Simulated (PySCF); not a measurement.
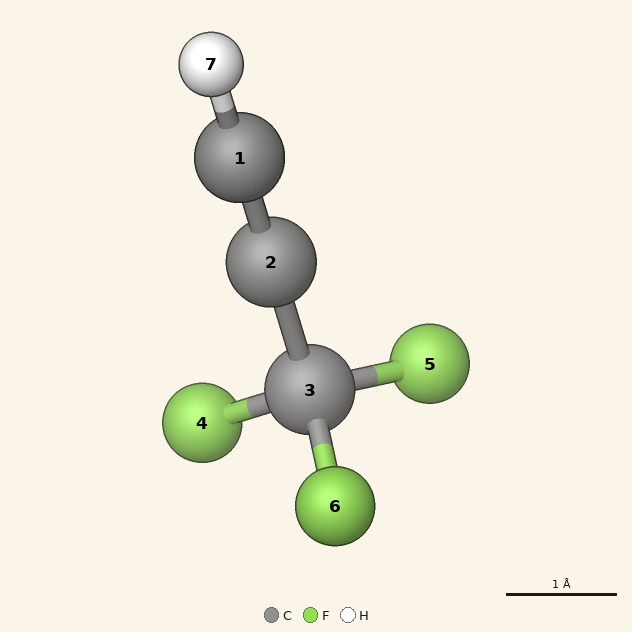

The atoms are numbered. The geometry was computed by an optimisation with PBE0-D3(BJ)/def2-SVP. No frequency run is at hand to confirm it as a minimum.

Which atoms are bonded, and how long are the bonds?

| bond | length (Å) | order |
| --- | --- | --- |
| C1–C2 | 1.207 | triple |
| C1–H7 | 1.076 | single |
| C2–C3 | 1.469 | single |
| C3–F4 | 1.332 | single |
| C3–F5 | 1.332 | single |
| C3–F6 | 1.332 | single |

The PBE0-D3(BJ)/def2-SVP geometry optimisation behind this (7 atoms in its input) took 14 s of wall time on one thread (processor not recorded).
